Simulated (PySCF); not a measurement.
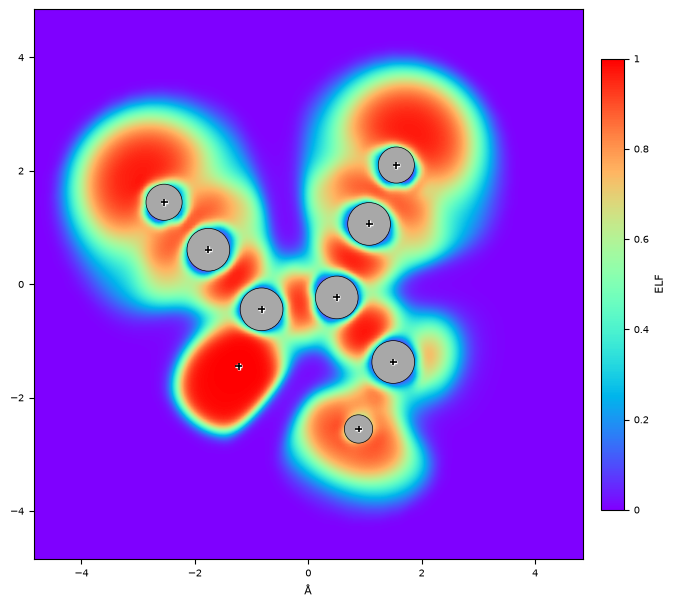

The electron localisation function on a plane through atoms (crosses mark nuclei in the plane; grey discs cover the cores).

The calculation used PBE0/pcSseg-1, SCF density, gas phase, non-relativistic in PySCF.

Candidates:
A. C5H2F2N2 (SMILES N#C/C=C(\C#N)C(F)F)
B. C6H7P (SMILES C#CP(C#C)CC)
C. C8H10O3 (SMILES CC(=O)OC1=C(C)CCC1=O)

> Which system is this?

Candidate A: C5H2F2N2 on the plane of atoms C2, C3 and H10, which holds N, C, F and H. C–N (1.14 Å): the ELF peaks at about 0.85 between the atoms: a short, multiple covalent bond. C–C (1.34 Å): the ELF peaks at about 0.95 between the atoms: a short, multiple covalent bond.

Timing: 3 timed runs behind this (PBE0/pcSseg-1 NMR shielding; inputs of 11 to 21 atoms) took 22 to 68 s of wall time each, on one thread of Arm Neoverse V1. The hosts were shared with other jobs, which can slow a run.
